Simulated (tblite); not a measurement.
## Geometry relaxation of C₃H₄F₃N (charge +1) (part 1 of 4)

The run: geometry relaxation of C₃H₄F₃N, charge +1, multiplicity 2. Method and program: GFN2-xTB geometry optimisation, gas phase (tblite 0.8.0).

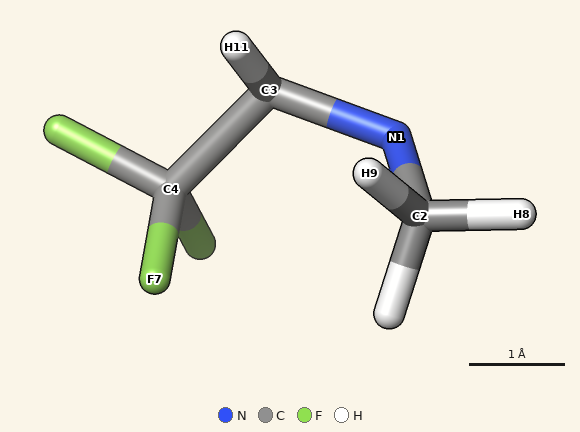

**Figure 1.** The structure as given in the input (stick view, seen at a tilt; atoms are numbered from 1 in the order of the input).

## Summary

```tsv
quantity	value
outcome	converged
total energy	−681.1207 eV
hardware	1 CPU thread, shared host
peak memory	0.33 GiB
```

## Input file
```
{"job": {"kind": "relax", "xc": "GFN2-xTB", "basis": "xTB"}, "charge": 1, "multiplicity": 2}
N     -0.617300     0.180000     0.395400
C     -0.895600     1.391200    -0.383400
C      0.719400    -0.035400     0.859700
C      1.748000    -0.370700    -0.207600
F      1.442100    -1.513700    -0.833400
F      2.930000    -0.573500     0.385700
F      1.898300     0.585800    -1.113700
H     -1.952800     1.615300    -0.340200
H     -0.351700     2.229400     0.094700
H     -0.579500     1.322300    -1.417600
H      1.069400     0.874400     1.355300
```

The first line tells a small driver script what to run in tblite; the rest is the geometry in Å.

Run as:
```bash
OMP_NUM_THREADS=1 python <driver script> task.json out
```

## Log
```
step      E/eV     max force
  0    -677.77811    7.280
  1    -678.91041    2.620
  2    -679.17384    2.852
  3    -679.41421    2.591
  4    -679.57262    1.099
  5    -679.64733    0.800
  6    -679.72196    0.881
  7    -679.86271    1.243
  8    -680.00822    1.588
  9    -680.20437    1.823
 10    -680.44594    1.460
 11    -680.67557    1.316
 12    -680.80077    1.033
 13    -680.87226    0.929
 14    -680.90724    0.791
 15    -680.94593    0.532
 16    -680.97556    0.496
 17    -680.99005    0.403
 18    -681.01354    0.295
 19    -681.02002    0.203
 20    -681.02256    0.108
 21    -681.02370    0.111
 22    -681.02504    0.096
 23    -681.02615    0.107
 24    -681.02768    0.136
 25    -681.02992    0.142
 26    -681.03278    0.158
 27    -681.03600    0.197
 28    -681.04002    0.210
 29    -681.04572    0.291
 30    -681.05376    0.307
 31    -681.06294    0.252
 32    -681.06935    0.173
 33    -681.07287    0.164
 34    -681.07607    0.179
 35    -681.08028    0.293
 36    -681.08513    0.217
 37    -681.08956    0.121
 38    -681.09064    0.112
 39    -681.09177    0.079
 40    -681.09255    0.073
 41    -681.09308    0.071
 42    -681.09365    0.060
 43    -681.09402    0.049
 44    -681.09428    0.038
 45    -681.09447    0.036
 46    -681.09462    0.025
 47    -681.09471    0.025
 48    -681.09476    0.022
 49    -681.09482    0.024
 50    -681.09490    0.027
 51    -681.09501    0.028
 52    -681.09513    0.031
 53    -681.09527    0.042
 54    -681.09547    0.055
 55    -681.09576    0.066
 56    -681.09612    0.060
 57    -681.09651    0.071
 58    -681.09692    0.076
 59    -681.09759    0.080
 60    -681.09901    0.143
 61    -681.10120    0.267
 62    -681.10317    0.243
 63    -681.10594    0.173
 64    -681.10794    0.132
 65    -681.10961    0.121
 66    -681.11119    0.171
 67    -681.11394    0.184
 68    -681.11573    0.118
 69    -681.11655    0.078
 70    -681.11704    0.152
 71    -681.11774    0.064
 72    -681.11833    0.044
 73    -681.11890    0.090
 74    -681.11911    0.073
 75    -681.11970    0.059
 76    -681.12016    0.041
 77    -681.12036    0.058
 78    -681.12047    0.048
 79    -681.12059    0.023
 80    -681.12064    0.016
 81    -681.12068    0.015
 82    -681.12070    0.014
 83    -681.12072    0.011
 84    -681.12073    0.006
```

## Trajectory as extended XYZ (Å, eV, eV/Å), 71 of the 85 frames kept, from step=0 to step=84
```
11
Properties=species:S:1:pos:R:3:forces:R:3 step=0 energy=-677.77811
N    -0.6173    0.1800    0.3954    5.8470   1.0980  -0.6920
C    -0.8956    1.3912   -0.3834   -0.3970  -1.2110   3.0900
C     0.7194   -0.0354    0.8597   -5.7750   3.2280  -3.0380
C     1.7480   -0.3707   -0.2076    1.5000  -3.2410   0.2710
F     1.4421   -1.5137   -0.8334   -0.0200   0.6510  -0.0450
F     2.9300   -0.5735    0.3857   -0.3920   0.4000  -0.2810
F     1.8983    0.5858   -1.1137   -0.6770   0.0900   0.6320
H    -1.9528    1.6153   -0.3402   -0.5290  -0.2230  -0.1740
H    -0.3517    2.2294    0.0947   -0.0020  -0.0180  -0.3910
H    -0.5795    1.3223   -1.4176    0.2200  -0.4110  -0.3460
H     1.0694    0.8744    1.3553    0.2240  -0.3640   0.9740
11
Properties=species:S:1:pos:R:3:forces:R:3 step=1 energy=-678.91041
N    -0.5337    0.1957    0.3855    1.1450   1.4590  -1.8510
C    -0.9012    1.3739   -0.3392   -0.5430  -0.3540   0.6630
C     0.6369    0.0108    0.8163    0.0720   1.8510  -1.2350
C     1.7694   -0.4170   -0.2037    0.3970  -1.0650   0.1850
F     1.4418   -1.5044   -0.8340   -0.1240  -0.3460  -0.3820
F     2.9244   -0.5678    0.3817    0.0600   0.1070   0.1940
F     1.8886    0.5871   -1.1047   -0.5790  -0.3480   0.8800
H    -1.9603    1.6121   -0.3427   -0.3430  -0.3770   0.0620
H    -0.3517    2.2292    0.0891   -0.0980   0.0330  -0.1780
H    -0.5763    1.3165   -1.4225   -0.1780  -0.3610   0.8140
H     1.0726    0.8692    1.3692    0.1900  -0.5990   0.8490
11
Properties=species:S:1:pos:R:3:forces:R:3 step=2 energy=-679.17384
N    -0.4984    0.2256    0.3492   -1.1930   1.0470  -2.0600
C    -0.9124    1.3644   -0.3195   -0.6640   0.6250  -0.3490
C     0.6246    0.0531    0.7860    2.8020   0.5320  -0.0230
C     1.7804   -0.4446   -0.1996   -0.1770  -0.1770   0.1670
F     1.4394   -1.5094   -0.8413   -0.0990  -0.6410  -0.3760
F     2.9246   -0.5649    0.3847    0.3580  -0.1310   0.3690
F     1.8762    0.5808   -1.0867   -0.3830  -0.3190   0.6240
H    -1.9680    1.6045   -0.3419   -0.4330  -0.3980   0.1400
H    -0.3536    2.2297    0.0848   -0.2180   0.0870  -0.1600
H    -0.5791    1.3087   -1.4081   -0.2740  -0.2270   0.8080
H     1.0767    0.8571    1.3874    0.2810  -0.3970   0.8600
11
Properties=species:S:1:pos:R:3:forces:R:3 step=4 energy=-679.57262
N    -0.4451    0.2811    0.2425    0.1810  -0.0810  -0.0950
C    -0.9596    1.3988   -0.3138    0.2650   0.5430  -0.6000
C     0.6796    0.1291    0.7257    0.7130  -0.5190   0.1850
C     1.7851   -0.4902   -0.1834   -0.0890   0.2220   0.0820
F     1.4340   -1.5419   -0.8644    0.1960  -0.1600   0.2460
F     2.9415   -0.5698    0.4034    0.0160  -0.4710   0.0580
F     1.8461    0.5614   -1.0420    0.2730  -0.0600  -0.2970
H    -2.0050    1.5773   -0.3350   -1.0640  -0.1960   0.1920
H    -0.3675    2.2390    0.0706   -0.3820   0.6200  -0.0730
H    -0.5954    1.2921   -1.3619   -0.3520   0.2960  -0.2190
H     1.0968    0.8283    1.4534    0.2410  -0.1940   0.5200
11
Properties=species:S:1:pos:R:3:forces:R:3 step=5 energy=-679.64733
N    -0.4236    0.2898    0.2190    0.2290   0.3540   0.0480
C    -0.9652    1.4189   -0.3253   -0.1730  -0.0750  -0.0220
C     0.7018    0.1362    0.7135   -0.0050  -0.2810   0.4310
C     1.7842   -0.4961   -0.1778    0.2440   0.0370  -0.1110
F     1.4368   -1.5525   -0.8646    0.2200   0.0280   0.3820
F     2.9457   -0.5807    0.4087   -0.0970  -0.4530  -0.0420
F     1.8449    0.5559   -1.0381    0.4390  -0.0560  -0.4310
H    -2.0356    1.5671   -0.3295   -0.3270  -0.2560   0.1870
H    -0.3785    2.2541    0.0658   -0.3760   0.6840  -0.0490
H    -0.6063    1.2946   -1.3561   -0.2880   0.3730  -0.6460
H     1.1063    0.8180    1.4792    0.1350  -0.3560   0.2530
11
Properties=species:S:1:pos:R:3:forces:R:3 step=6 energy=-679.72196
N    -0.4002    0.3032    0.2010    0.1890   0.7680   0.1160
C    -0.9769    1.4360   -0.3361   -0.1010  -0.4770   0.3570
C     0.7201    0.1368    0.7119   -0.5370   0.0200   0.4480
C     1.7878   -0.4995   -0.1754    0.4240  -0.0510  -0.2410
F     1.4434   -1.5616   -0.8576    0.1650   0.0820   0.3710
F     2.9480   -0.5989    0.4127   -0.0690  -0.3680  -0.0700
F     1.8527    0.5498   -1.0432    0.5310  -0.1420  -0.4000
H    -2.0650    1.5530   -0.3211    0.1660  -0.2730   0.1620
H    -0.3952    2.2802    0.0608   -0.5080   0.4920  -0.1200
H    -0.6213    1.3040   -1.3640   -0.3180   0.4210  -0.7050
H     1.1170    0.8020    1.5058    0.0580  -0.4730   0.0820
11
Properties=species:S:1:pos:R:3:forces:R:3 step=7 energy=-679.86271
N    -0.3490    0.3463    0.1681    0.0210   1.2100   0.2840
C    -1.0006    1.4655   -0.3542   -0.0030  -0.8560   0.6460
C     0.7481    0.1377    0.7174   -0.9960   0.4940   0.3070
C     1.8021   -0.5045   -0.1756    0.5460  -0.1320  -0.3210
F     1.4596   -1.5806   -0.8365   -0.0080   0.1100   0.2410
F     2.9539   -0.6443    0.4207    0.0310  -0.1280  -0.0740
F     1.8809    0.5329   -1.0615    0.6400  -0.3570  -0.2340
H    -2.1215    1.5177   -0.3003    1.0250  -0.2530   0.0830
H    -0.4431    2.3423    0.0466   -0.7210   0.0640  -0.2570
H    -0.6604    1.3332   -1.3929   -0.4430   0.4880  -0.4980
H     1.1405    0.7590    1.5630   -0.0930  -0.6410  -0.1780
11
Properties=species:S:1:pos:R:3:forces:R:3 step=8 energy=-680.00822
N    -0.2967    0.4067    0.1419   -0.0830   1.3130   0.4800
C    -1.0241    1.4888   -0.3699    0.1250  -0.8850   0.6320
C     0.7674    0.1415    0.7296   -0.9990   0.7980  -0.0780
C     1.8232   -0.5075   -0.1801    0.4570  -0.1730  -0.2190
F     1.4766   -1.6002   -0.8099   -0.2240   0.1020   0.0540
F     2.9619   -0.6957    0.4285    0.1270   0.1580  -0.0300
F     1.9232    0.5083   -1.0861    0.6430  -0.5420  -0.0080
H    -2.1664    1.4763   -0.2766    1.5780  -0.1820  -0.0060
H    -0.5077    2.4098    0.0269   -0.8280  -0.3520  -0.3610
H    -0.7112    1.3740   -1.4306   -0.5540   0.4850  -0.1220
H     1.1642    0.7032    1.6213   -0.2400  -0.7200  -0.3410
11
Properties=species:S:1:pos:R:3:forces:R:3 step=10 energy=-680.44594
N    -0.1889    0.6007    0.1240   -0.1080   0.5520   0.6910
C    -1.0647    1.5143   -0.3934    0.1800   0.3040  -0.2370
C     0.7835    0.1796    0.7487    0.2560   0.6820  -0.7030
C     1.8856   -0.5167   -0.1948   -0.0870  -0.2260   0.1770
F     1.4989   -1.6397   -0.7465   -0.6300   0.0650  -0.2590
F     2.9882   -0.8016    0.4469    0.1910   0.6710   0.1770
F     2.0604    0.4200   -1.1451    0.3850  -0.5300   0.3160
H    -2.1853    1.3733   -0.2224    1.4540  -0.1290  -0.0340
H    -0.7050    2.5426   -0.0394   -0.6260  -0.8840  -0.3480
H    -0.8639    1.4974   -1.5167   -0.4620   0.1110   0.7740
H     1.2018    0.5354    1.7337   -0.5520  -0.6180  -0.5520
11
Properties=species:S:1:pos:R:3:forces:R:3 step=11 energy=-680.67557
N    -0.1590    0.6968    0.1451   -0.0820   0.0950   0.4950
C    -1.0706    1.5183   -0.3998    0.2790   0.9770  -0.8360
C     0.7838    0.2155    0.7408    1.1040   0.0380  -0.4690
C     1.9114   -0.5274   -0.1987   -0.3480  -0.0370   0.1930
F     1.4883   -1.6478   -0.7281   -0.5960   0.0050  -0.1940
F     3.0017   -0.8193    0.4563    0.1330   0.5710   0.2850
F     2.1278    0.3705   -1.1608    0.2500  -0.2680   0.1670
H    -2.1354    1.3328   -0.2045    0.3020  -0.3250   0.1650
H    -0.7991    2.5629   -0.0748   -0.3300  -0.4800  -0.1460
H    -0.9349    1.5500   -1.5319   -0.1870  -0.1620   0.7580
H     1.1965    0.4530    1.7513   -0.5250  -0.4140  -0.4170
11
Properties=species:S:1:pos:R:3:forces:R:3 step=12 energy=-680.80077
N    -0.1220    0.7847    0.1570   -0.0430  -0.0410   0.3550
C    -1.0764    1.5415   -0.4189    0.3610   0.6030  -0.4450
C     0.8052    0.2475    0.7263    0.9740  -0.1490  -0.3110
C     1.9302   -0.5406   -0.1991   -0.3190   0.1210   0.1280
F     1.4740   -1.6581   -0.7131   -0.4770   0.0880  -0.0420
F     3.0150   -0.8331    0.4701   -0.0610   0.4390   0.2550
F     2.1873    0.3254   -1.1726    0.1650  -0.1430   0.0420
H    -2.1086    1.2873   -0.1828   -0.0180  -0.3800   0.2100
H    -0.8851    2.5854   -0.1069   -0.1140   0.0110   0.0320
H    -0.9987    1.5915   -1.5371    0.0780  -0.3120   0.3820
H     1.1895    0.3738    1.7721   -0.5450  -0.2360  -0.6060
11
Properties=species:S:1:pos:R:3:forces:R:3 step=13 energy=-680.87226
N    -0.1190    0.8208    0.1904    0.2050  -0.0770   0.1620
C    -1.0615    1.5534   -0.4310    0.1570  -0.0240   0.0060
C     0.8218    0.2594    0.7133    0.5040  -0.2360  -0.7440
C     1.9313   -0.5425   -0.1984   -0.1960   0.2230   0.0320
F     1.4501   -1.6528   -0.7095   -0.2870   0.1020   0.1080
F     3.0176   -0.8164    0.4797   -0.2130   0.1880   0.2300
F     2.2201    0.3022   -1.1765    0.0710   0.0100  -0.1370
H    -2.0702    1.2645   -0.1723   -0.4060  -0.4300   0.2320
H    -0.9225    2.5790   -0.1196    0.0810   0.7480   0.2300
H    -1.0208    1.6011   -1.5278    0.2880  -0.3610  -0.2320
H     1.1636    0.3364    1.7467   -0.2050  -0.1430   0.1140
11
Properties=species:S:1:pos:R:3:forces:R:3 step=14 energy=-680.90724
N    -0.0848    0.8816    0.1987    0.0570  -0.0680  -0.0980
C    -1.0621    1.5732   -0.4450   -0.0520  -0.2260   0.7560
C     0.8530    0.2767    0.6887    0.1130  -0.0980  -0.1220
C     1.9397   -0.5470   -0.1974   -0.0290   0.2210  -0.0940
F     1.4338   -1.6587   -0.6959   -0.1450   0.2580   0.2180
F     3.0218   -0.8234    0.4956   -0.3790   0.1070   0.1410
F     2.2634    0.2701   -1.1876    0.0230  -0.0060  -0.1810
H    -2.0655    1.2201   -0.1503    0.2270  -0.1910   0.0350
H    -0.9822    2.6149   -0.1371    0.0800   0.4390   0.1720
H    -1.0595    1.6211   -1.5361    0.4020  -0.4060  -0.3460
H     1.1529    0.2764    1.7615   -0.2970  -0.0300  -0.4820
11
Properties=species:S:1:pos:R:3:forces:R:3 step=16 energy=-680.97556
N    -0.0934    0.8651    0.2163    0.1550   0.0790  -0.1780
C    -1.0485    1.5697   -0.4237   -0.1150   0.0610   0.0510
C     0.8717    0.2648    0.6587   -0.4450   0.1870   0.1160
C     1.9258   -0.5295   -0.1999    0.1460   0.1070  -0.2270
F     1.4072   -1.6386   -0.6914   -0.0290   0.0970   0.1420
F     2.9987   -0.7934    0.5092   -0.1960  -0.0710   0.0890
F     2.2624    0.2741   -1.1961    0.0770   0.0340  -0.3130
H    -2.0480    1.2064   -0.1457    0.0590  -0.1090   0.0560
H    -0.9650    2.6265   -0.1213    0.0320   0.0030   0.0150
H    -1.0227    1.5820   -1.5353    0.2880  -0.2410   0.1640
H     1.1222    0.2782    1.7241    0.0280  -0.1480   0.0830
11
Properties=species:S:1:pos:R:3:forces:R:3 step=17 energy=-680.99005
N    -0.0894    0.8696    0.2146   -0.0050   0.1770  -0.2050
C    -1.0488    1.5724   -0.4180   -0.0670   0.1100  -0.0980
C     0.8726    0.2674    0.6527   -0.3020   0.1310   0.2320
C     1.9266   -0.5239   -0.2047    0.0970   0.1010  -0.1840
F     1.3999   -1.6334   -0.6860   -0.0120   0.0630   0.0860
F     2.9900   -0.7901    0.5157   -0.1100  -0.0720   0.0510
F     2.2676    0.2722   -1.2051    0.0820  -0.0010  -0.2660
H    -2.0436    1.1967   -0.1415    0.0400  -0.0660   0.0530
H    -0.9670    2.6339   -0.1193    0.0020  -0.1160  -0.0210
H    -1.0130    1.5706   -1.5333    0.2240  -0.1760   0.2540
H     1.1156    0.2697    1.7198    0.0510  -0.1510   0.0970
11
Properties=species:S:1:pos:R:3:forces:R:3 step=18 energy=-681.01354
N    -0.0757    0.8995    0.2097    0.0390   0.0800  -0.0470
C    -1.0513    1.5840   -0.4116   -0.0460   0.1310  -0.2210
C     0.8735    0.2788    0.6451   -0.1590   0.1490   0.1720
C     1.9327   -0.5109   -0.2181   -0.0430   0.0900  -0.0170
F     1.3827   -1.6229   -0.6694    0.0310   0.0550  -0.0320
F     2.9723   -0.7883    0.5322    0.0160  -0.0270  -0.0740
F     2.2923    0.2592   -1.2322    0.0270  -0.1100  -0.0560
H    -2.0289    1.1669   -0.1274    0.0350   0.0540   0.0100
H    -0.9879    2.6526   -0.1217   -0.0480  -0.2540  -0.0650
H    -1.0008    1.5523   -1.5271    0.1070  -0.0530   0.2700
H     1.1015    0.2341    1.7155    0.0430  -0.1140   0.0590
11
Properties=species:S:1:pos:R:3:forces:R:3 step=19 energy=-681.02002
N    -0.0693    0.9139    0.2065   -0.0880   0.1190  -0.0410
C    -1.0535    1.5893   -0.4125    0.0100   0.0210  -0.1040
C     0.8709    0.2876    0.6449    0.0890  -0.0050   0.1820
C     1.9352   -0.5067   -0.2226   -0.0940   0.0770   0.0610
F     1.3776   -1.6190   -0.6646    0.0230   0.0610  -0.0470
F     2.9675   -0.7888    0.5363    0.0340  -0.0020  -0.0990
F     2.3018    0.2516   -1.2413    0.0060  -0.1020  -0.0060
H    -2.0222    1.1574   -0.1225   -0.0030   0.0720   0.0010
H    -0.9981    2.6543   -0.1248   -0.0600  -0.1440  -0.0450
H    -0.9974    1.5470   -1.5206    0.0720  -0.0230   0.0940
H     1.0980    0.2184    1.7161    0.0120  -0.0740   0.0050
11
Properties=species:S:1:pos:R:3:forces:R:3 step=20 energy=-681.02256
N    -0.0664    0.9245    0.2068    0.0550  -0.0140   0.0560
C    -1.0541    1.5918   -0.4150    0.0170  -0.0360   0.0100
C     0.8703    0.2916    0.6479    0.0220   0.0510   0.0070
C     1.9354   -0.5036   -0.2235   -0.0710   0.0460   0.0670
F     1.3756   -1.6163   -0.6624   -0.0020   0.0590  -0.0410
F     2.9665   -0.7896    0.5363    0.0260   0.0150  -0.0880
F     2.3087    0.2451   -1.2461   -0.0290  -0.0690   0.0260
H    -2.0178    1.1534   -0.1198   -0.0350   0.0630  -0.0090
H    -1.0067    2.6537   -0.1280   -0.0550  -0.0380  -0.0260
H    -0.9973    1.5467   -1.5178    0.0710  -0.0270  -0.0390
H     1.0963    0.2079    1.7166    0.0010  -0.0490   0.0380
11
Properties=species:S:1:pos:R:3:forces:R:3 step=22 energy=-681.02504
N    -0.0638    0.9301    0.2103    0.0020  -0.0080   0.0610
C    -1.0530    1.5906   -0.4163    0.0250  -0.0570   0.0290
C     0.8718    0.2962    0.6512    0.0370  -0.0010  -0.0070
C     1.9316   -0.4993   -0.2206    0.0380  -0.0250  -0.0190
F     1.3734   -1.6110   -0.6639   -0.0630   0.0180   0.0050
F     2.9674   -0.7885    0.5312    0.0180   0.0080  -0.0180
F     2.3101    0.2383   -1.2478   -0.0470   0.0450  -0.0120
H    -2.0168    1.1553   -0.1190   -0.0410   0.0210  -0.0190
H    -1.0140    2.6503   -0.1312   -0.0300   0.0560  -0.0120
H    -0.9914    1.5437   -1.5177    0.0610  -0.0350  -0.0660
H     1.0951    0.1995    1.7187   -0.0010  -0.0230   0.0580
11
Properties=species:S:1:pos:R:3:forces:R:3 step=23 energy=-681.02615
N    -0.0634    0.9303    0.2135   -0.0230   0.0050   0.0680
C    -1.0516    1.5885   -0.4160    0.0150  -0.0210  -0.0110
C     0.8734    0.2973    0.6530    0.0250  -0.0120   0.0020
C     1.9297   -0.4969   -0.2196    0.0730  -0.0470  -0.0590
F     1.3708   -1.6073   -0.6649   -0.0810  -0.0100   0.0230
F     2.9678   -0.7870    0.5279    0.0280  -0.0040   0.0100
F     2.3083    0.2369   -1.2489   -0.0470   0.0920  -0.0290
H    -2.0178    1.1578   -0.1195   -0.0270   0.0000  -0.0290
H    -1.0161    2.6492   -0.1321   -0.0150   0.0460  -0.0220
H    -0.9848    1.5397   -1.5187    0.0450  -0.0320  -0.0210
H     1.0943    0.1965    1.7202    0.0070  -0.0180   0.0690
11
Properties=species:S:1:pos:R:3:forces:R:3 step=24 energy=-681.02768
N    -0.0638    0.9298    0.2197   -0.0410   0.0170   0.0790
C    -1.0492    1.5855   -0.4160   -0.0010   0.0330  -0.0520
C     0.8757    0.2983    0.6560   -0.0060  -0.0110   0.0100
C     1.9281   -0.4939   -0.2195    0.0850  -0.0540  -0.0880
F     1.3656   -1.6020   -0.6658   -0.0830  -0.0370   0.0380
F     2.9686   -0.7849    0.5235    0.0380  -0.0200   0.0220
F     2.3047    0.2372   -1.2512   -0.0440   0.1240  -0.0340
H    -2.0196    1.1615   -0.1210    0.0010  -0.0250  -0.0460
H    -1.0187    2.6481   -0.1337    0.0080   0.0130  -0.0410
H    -0.9740    1.5330   -1.5203    0.0220  -0.0250   0.0410
H     1.0932    0.1924    1.7232    0.0200  -0.0150   0.0700
11
Properties=species:S:1:pos:R:3:forces:R:3 step=25 energy=-681.02992
N    -0.0663    0.9277    0.2311   -0.0550   0.0360   0.0930
C    -1.0455    1.5807   -0.4167   -0.0160   0.0870  -0.0830
C     0.8781    0.2990    0.6614   -0.0380  -0.0070   0.0100
C     1.9269   -0.4900   -0.2208    0.0600  -0.0380  -0.0900
F     1.3567   -1.5947   -0.6667   -0.0590  -0.0600   0.0500
F     2.9706   -0.7820    0.5164    0.0390  -0.0380   0.0110
F     2.2972    0.2409   -1.2550   -0.0360   0.1350  -0.0250
H    -2.0224    1.1680   -0.1249    0.0340  -0.0620  -0.0700
H    -1.0209    2.6456   -0.1365    0.0420  -0.0200  -0.0650
H    -0.9563    1.5222   -1.5218   -0.0100  -0.0150   0.1060
H     1.0923    0.1877    1.7286    0.0390  -0.0190   0.0650
```

The GFN2-xTB geometry optimisation behind this (11 atoms in its input) took 0.37 s of wall time on one thread of Arm Neoverse V1. The machine was shared with other jobs, which can slow a run.
